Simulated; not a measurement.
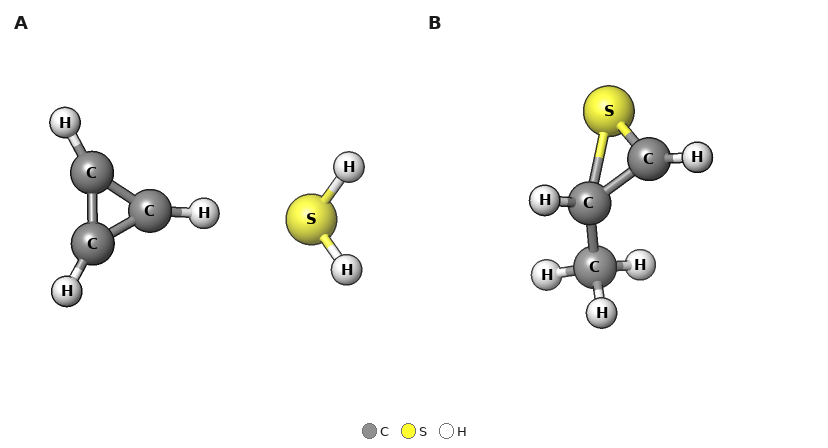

2 stationary structures of one formula. Charge +1, singlet. Geometries: PBE0-D4/def2-TZVP. Electronic energies: ωB97M-V/def2-TZVPP, without zero-point energy. No frequency run is at hand to confirm each as a minimum. Each is one conformer, not always the lowest.

> Which structure is the most stable?

B is lowest; A lies 83.4 kJ/mol above it.

Cost: of two timed runs behind this (wB97M-V/def2-TZVPP; inputs of 9 atoms), the shorter took 3.9 s of wall time and the longer 6.5 s, on 2 threads of Intel Xeon 6975P-C. The hosts were shared, and the program was a development build.
